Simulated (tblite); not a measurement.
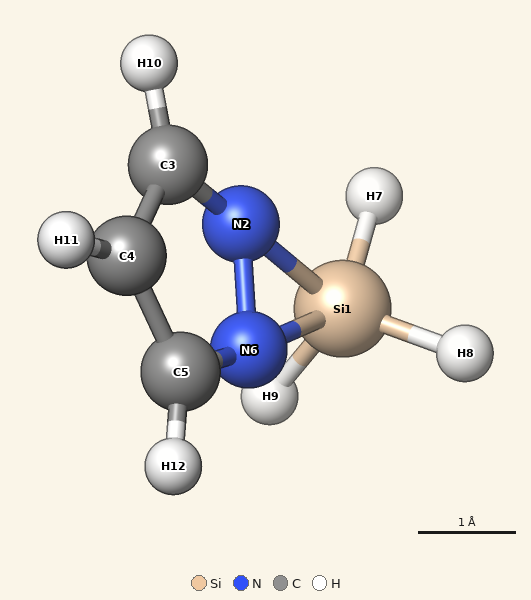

The structure as given in the input (ball-and-stick view, seen at a tilt; atoms are numbered from 1 in the order of the input). Bond lengths as drawn: C–C 1.39 Å, C–H 1.07 Å, C–N 1.32 Å, H–Si 1.46 to 1.48 Å, N–N 1.34 Å and N–Si 1.85 to 1.87 Å.

**Relaxed scan of C3H6N2Si**

C3H6N2Si, computed with GFN2-xTB relaxed scan under a harmonic restraint, gas phase (tblite 0.8.0).

## Input
```
{"job": {"xc": "GFN2-xTB", "basis": "xTB", "coordinate": [["d", [0, 1], 1], ["d", [0, 5], -1]], "kind": "drive"}, "charge": 0, "multiplicity": 1}
Si    -1.348125    -0.180207    -2.834665
N     -0.401642    -0.843523    -1.393075
C      0.282494    -1.305478    -0.358888
C      1.120346    -0.292715     0.091063
C      0.874258     0.786715    -0.753221
N     -0.044554     0.424543    -1.634546
H     -2.143648    -1.393589    -3.124719
H     -2.311707     0.850041    -2.464419
H     -0.514638     0.042410    -4.010472
H      0.149953    -2.305558     0.003017
H      1.807225    -0.335318     0.911494
H      1.305500     1.768497    -0.758917
```

The first line tells a small driver script what to run in tblite; the rest is the geometry in Å.

Launch command:
```bash
OMP_NUM_THREADS=1 python <driver script> task.json out
```

## Output
```
point  coordinate     E/eV
  0      0.070     -463.85878
  1      0.205     -463.82487
  2      0.356     -463.87561
  3      0.493     -464.00618
  4      0.609     -464.14185
  5      0.711     -464.24907
  6      0.809     -464.32107
  7      0.903     -464.35385
```

## Results in brief

| quantity | value |
| --- | --- |
| outcome | converged |
| hardware | 1 CPU thread, shared host |
| wall time | 0.56 s |
| peak memory | 0.19 GiB |

Hardware used: one thread of Arm Neoverse V2. The machine was shared with other jobs.
